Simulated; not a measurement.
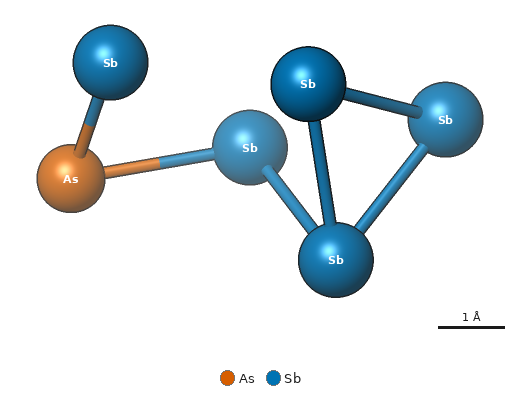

**Figure 1.** The structure as given in the input (ball-and-stick view, seen at a tilt). Sticks mark near contacts.

# Run report: Sb5As, single-point calculation

System: Sb5As, multiplicity 2.
Method: UKS HSE06, rpa/def2-mTZVPP.

The geometry comes from this level: PBE-D4/def2-SVP.

Input file
```yaml
crystal:
  periodic: [false, false, false]
  atoms:
    - {symbol: As, position_ang: [-2.216004, 2.001632, -0.018253]}
    - {symbol: Sb, position_ang: [-0.408175, 0.233168, -1.234792]}
    - {symbol: Sb, position_ang: [-0.596989, -2.165610, 0.324211]}
    - {symbol: Sb, position_ang: [1.512710, -0.383444, 1.065446]}
    - {symbol: Sb, position_ang: [-0.096437, 2.308513, 1.171230]}
    - {symbol: Sb, position_ang: [1.804895, -1.994250, -1.307842]}
basis:
  gaussian: {orbitals: def2-mTZVPP}
magnetization: {spin_polarized: true, initial_magnetization: 1}
hamiltonian: {xc: {name: HSE06}}
correlation: {method: rpa}
```

Command:
```bash
dft run in.yaml --threads 6 --pin off --events-out ev --progress --plain --max-ram 7833MiB
```

Log
```
Error: a molecule whose nuclei and cores have a total charge of 148 cannot have a net charge of 0 together with 1 unpaired electrons
```

Outcome

```tsv
quantity	value
outcome	refused by the program
hardware	6 threads of Intel Xeon @ 2.70GHz, 180 GiB of memory available, shared host
```

Diagnosis

A setting was made wrong on purpose: the charge and multiplicity don't fit the number of electrons. The program refused the input: “a molecule whose nuclei and cores have a total charge of 148 cannot have a net charge of 0 together with 1 unpaired electrons”

Cost: the run behind this (6 atoms in its input) lasted 0.05 s of wall time on 6 threads of Intel Xeon at 2.7 GHz. The machine was shared with other jobs. The program was a development build.
